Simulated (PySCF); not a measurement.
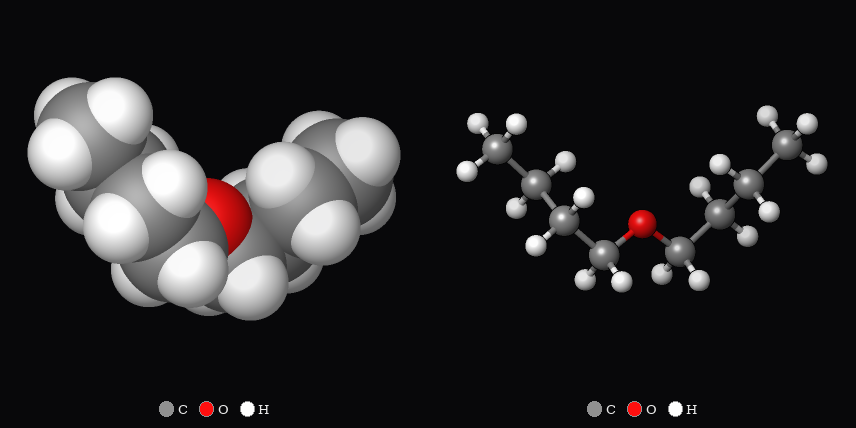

Both panels show the same species.

The geometry was computed by an optimisation with PBE0-D3(BJ)/def2-SVP. No frequency run is at hand to confirm it as a minimum.

Description:

The molecule is C₈H₁₈O. As SMILES it reads `CCCCOCCCC`. It has no ring. Among its groups: ether. Coordination: 8 C tetrahedral; 1 O bent.

The parts below concern this one geometry. Atoms keep their numbers from picture to picture.

**Shape**

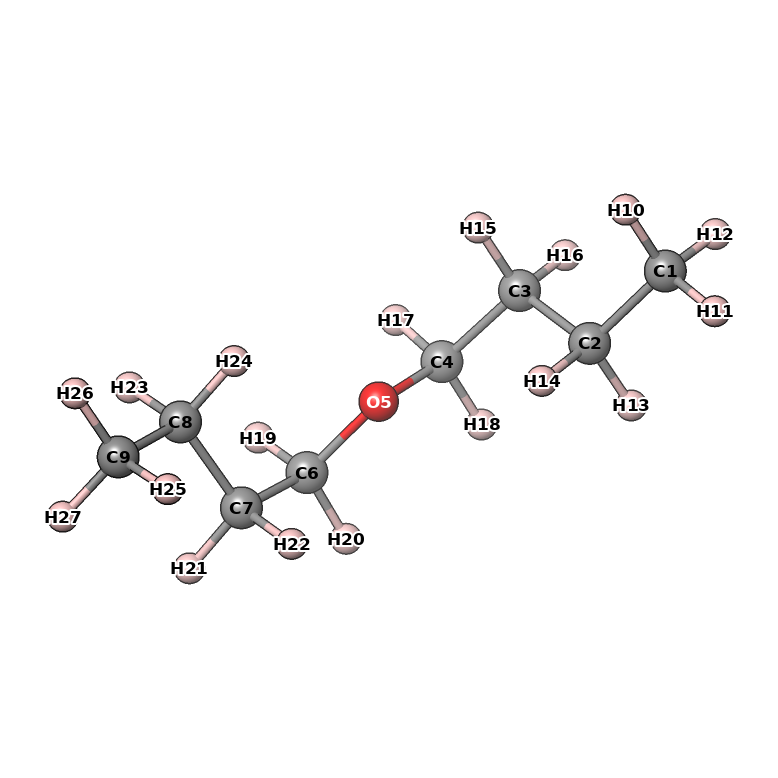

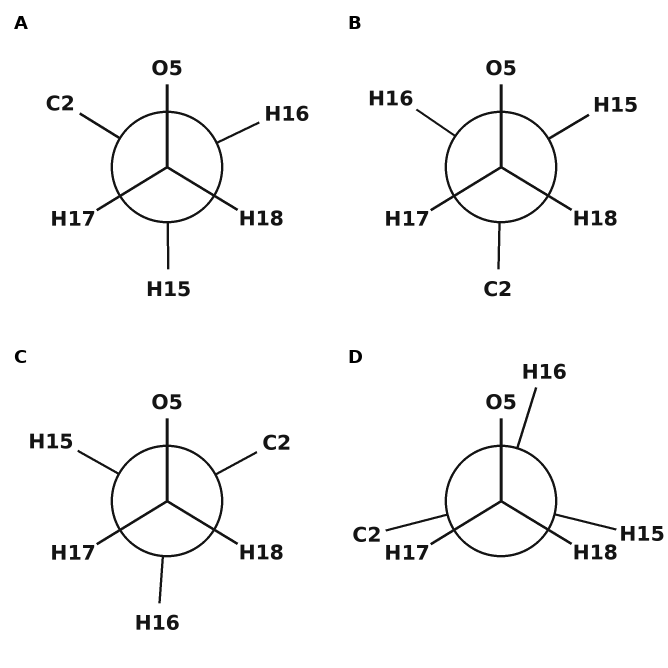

Atoms fade into the background with distance from the viewer. Bonds that would overlap in a projection are set slightly apart. No frequency run is at hand to confirm it as a minimum.

> Which Newman projection shows the view along C4–C3, with C4 in front?

C. The torsion angle O5–C4–C3–C2 is 61°, synclinal (gauche).

**NMR shielding**

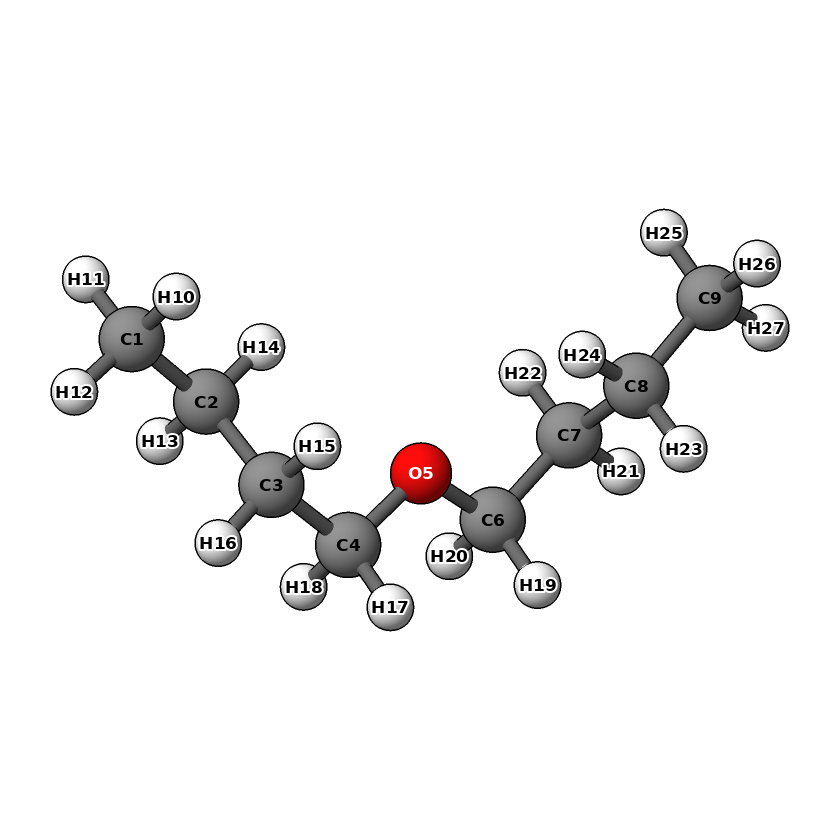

No frequency run is at hand to confirm it as a minimum. Method: GIAO PBE0/pcSseg-1 NMR shielding, non-relativistic, IEF-PCM chloroform (PySCF 2.14.0). Principal shieldings σ11 ≤ σ22 ≤ σ33, span Ω = σ33 − σ11, skew κ = 3(σiso − σ22)/Ω.

Give the shielding tensors of the O atoms.

| atom | σ11 | σ22 | σ33 | σiso | Ω | κ |
| --- | --- | --- | --- | --- | --- | --- |
| O5 | 250.9 | 303.4 | 305.6 | 286.6 | 54.7 | −0.92 |

Shieldings and span in ppm.

**Dipole moment**

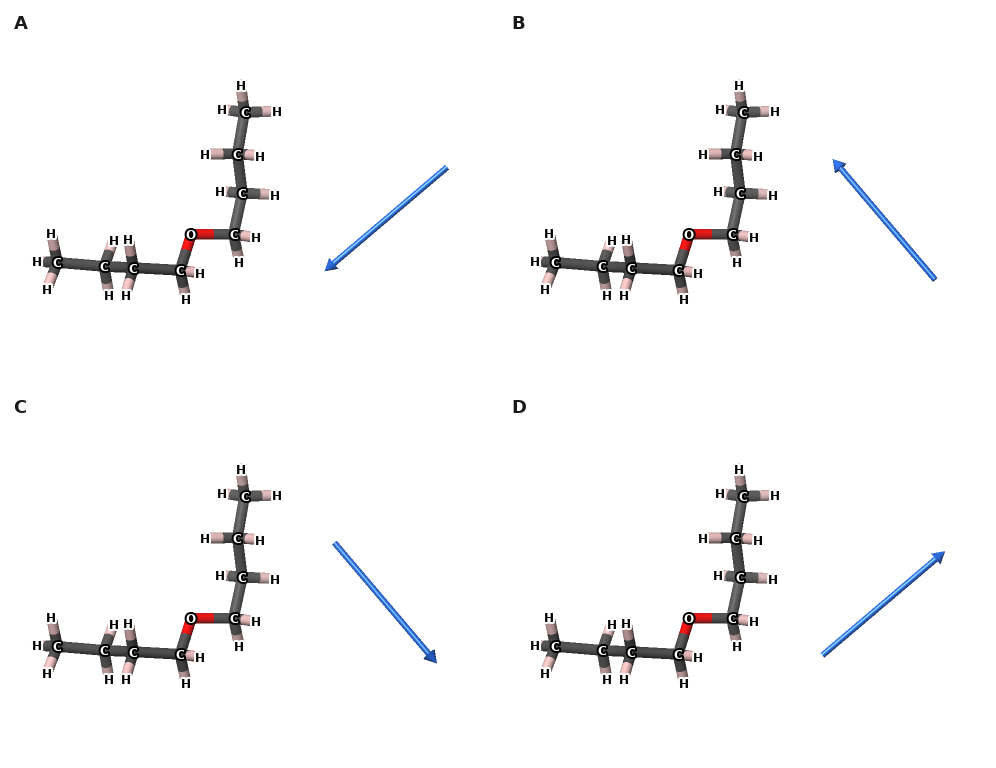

The same molecule four times, each with an arrow. No frequency run is at hand to confirm it as a minimum. Level of theory: PBE0/pcSseg-1 in chloroform (IEF-PCM) (PySCF 2.14.0).

> Which arrow points along the dipole moment, from the negative to the positive end?

C. The dipole moment is 1.34 D.

**Quadrupole coupling**

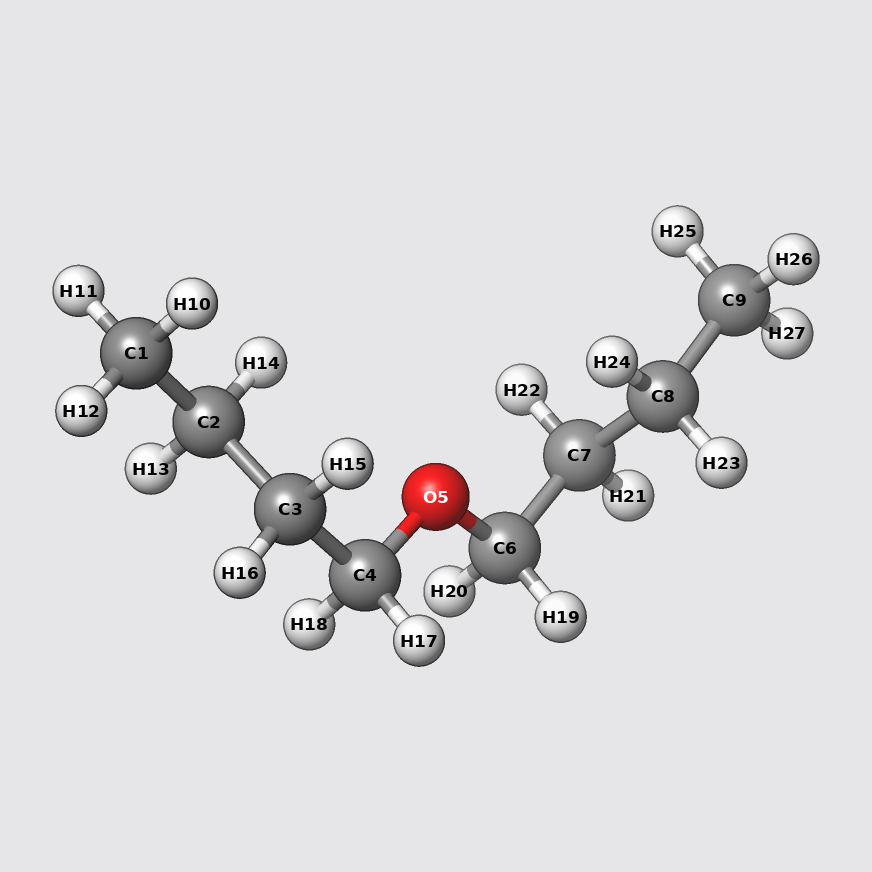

No frequency run is at hand to confirm it as a minimum. Electric field gradients from the ground-state density, PBE0/pcSseg-1 in benzene (IEF-PCM) (PySCF 2.14.0), non-relativistic apart from any core potentials.

Give the largest field-gradient component, the quadrupole coupling constant and the asymmetry for 17O at O5 (Q = −25.6 mb), 2H at H10 (Q = 2.86 mb), 2H at H11 (Q = 2.86 mb).

| atom | V_zz (a.u.) | e²qQ/h (MHz) | η |
| --- | --- | --- | --- |
| O5 | −1.963 | 11.81 | 0.97 |
| H10 | 0.290 | 0.195 | 0.02 |
| H11 | 0.294 | 0.197 | 0.02 |

Wall time of the runs with 27 atoms in the input: PBE0/pcSseg-1 NMR shielding (2 runs), 88 to 93 s each; PBE0-D3(BJ)/def2-SVP geometry optimisation, 5.1 min. They ran on one thread of Arm Neoverse N1. This isn't a like-for-like benchmark. The hosts were shared, so the times are rough.
